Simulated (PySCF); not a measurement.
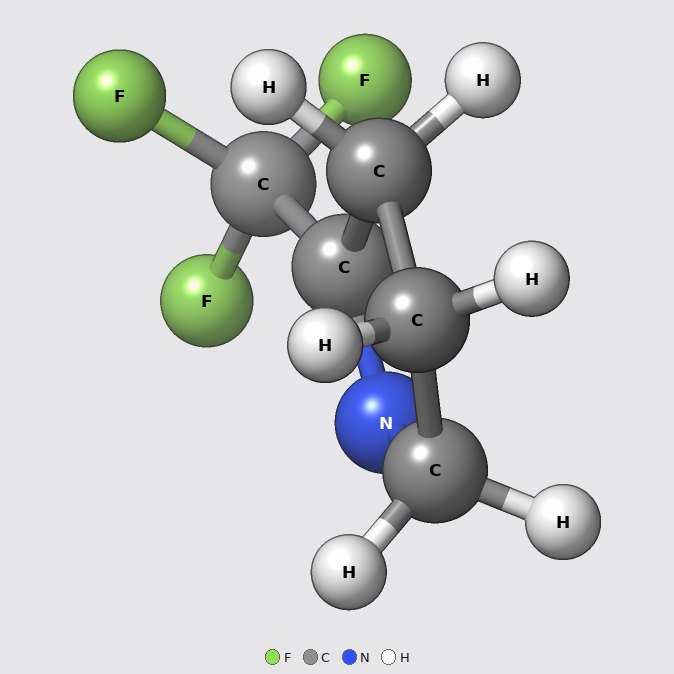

Geometry: a frame of a GFN2-xTB molecular-dynamics simulation, not a minimum. Level of theory: PBE0/pcSseg-1, gas phase (PySCF 2.14.0).

What does the calculation give?

The species is C5H6F3N (`FC(F)(F)C1=NCCC1`).
- dipole moment: 3.63 D
- HOMO energy (Kohn–Sham orbital): −8.12 eV
- LUMO energy (Kohn–Sham orbital): −0.83 eV
- HOMO–LUMO gap: 7.29 eV

Timing: the PBE0/pcSseg-1 NMR shielding run behind this (15 atoms in its input) needed 75 s of wall time on one thread (processor not recorded).
